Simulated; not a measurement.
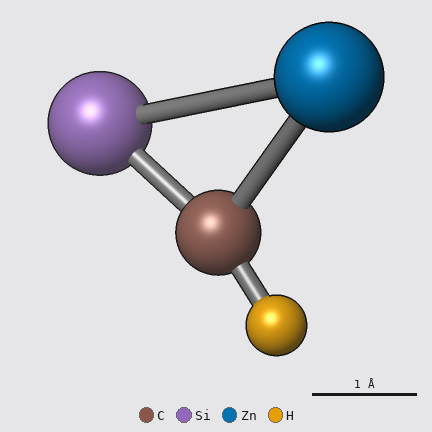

A ball-and-stick model of a molecule. Every bond is drawn as one stick, whatever its order.

The species is neutral and a spin doublet.

Describe the molecule.

The molecule is CHSiZn. This geometry has Cs symmetry. It is an open-shell species. All atoms lie on one plane. Coordination, clear cases only: 1 C T-shaped.

The parts below concern this one geometry. Atoms keep their numbers from picture to picture. The computed structure is the end point of a PBE0-D4/def2-TZVP optimisation. No frequency run is at hand to confirm it as a minimum.

Geometry

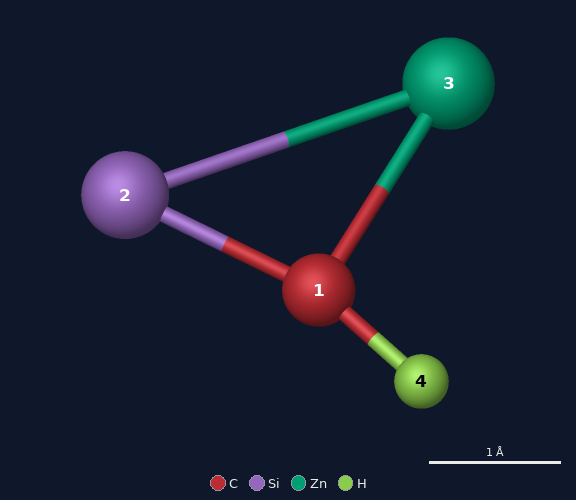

No frequency run is at hand to confirm it as a minimum.

Estimate the angles Si2–C1–Zn3, Si2–C1–H4, Zn3–C1–H4, C1–Si2–Zn3, C1–Zn3–Si2.

```tsv
angle	degrees
Si2–C1–Zn3	92.9
Si2–C1–H4	163.2
Zn3–C1–H4	103.9
C1–Si2–Zn3	49.4
C1–Zn3–Si2	37.7
```

Charges

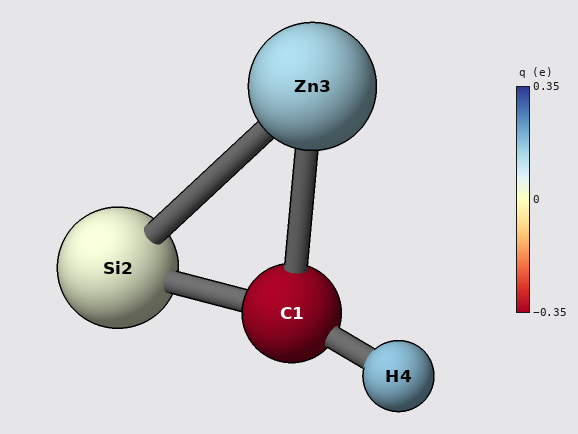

Atoms are coloured by their Mulliken charges. No frequency run is at hand to confirm it as a minimum. Method: UKS PBE0-D4/def2-TZVP.

Which atom carries the highest charge (most positive or least negative)?

H4 (0.17 e).

And the lowest?

C1 (−0.34 e).

Give the Mulliken charges atom by atom.

```csv
atom,value (e)
C1,−0.34
Si2,0.03
Zn3,0.14
H4,0.17
```

Electronic properties

No frequency run is at hand to confirm it as a minimum. Level of theory: UHF-CCSD(T), frozen core with 3s3p of Cu, Zn/def2-TZVPP.

Estimate the T1 diagnostic.

0.031.

Give the ⟨S²⟩ of the determinant at this level.

0.847.

Dipole moment

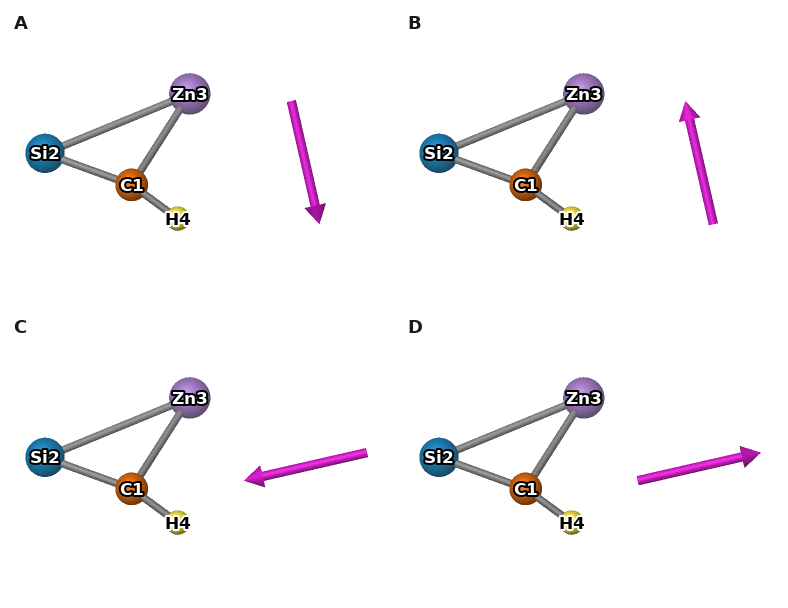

The same molecule four times, each with an arrow. No frequency run is at hand to confirm it as a minimum. Level of theory: UKS PBE0-D4/def2-TZVP.

Which arrow points along the dipole moment, from the negative to the positive end?

D. The dipole moment is 0.66 D; it points from the side of Si2 to the side of Zn3 (the outermost atoms at the two ends).

Mulliken values depend strongly on the basis set and can even reverse the polarity of a bond.

Of two timed runs behind this (inputs of 4 atoms), the shorter took 33 s of wall time and the longer 76 s, on 2 threads of Arm Neoverse V2. Of these: PBE0-D4/def2-TZVP, 33 s. Launch command: `dft run in.yaml --threads 2 --pin off --events-out ev --progress --plain --max-ram 4352MiB`. The hosts were shared with other jobs. The program was a development build.
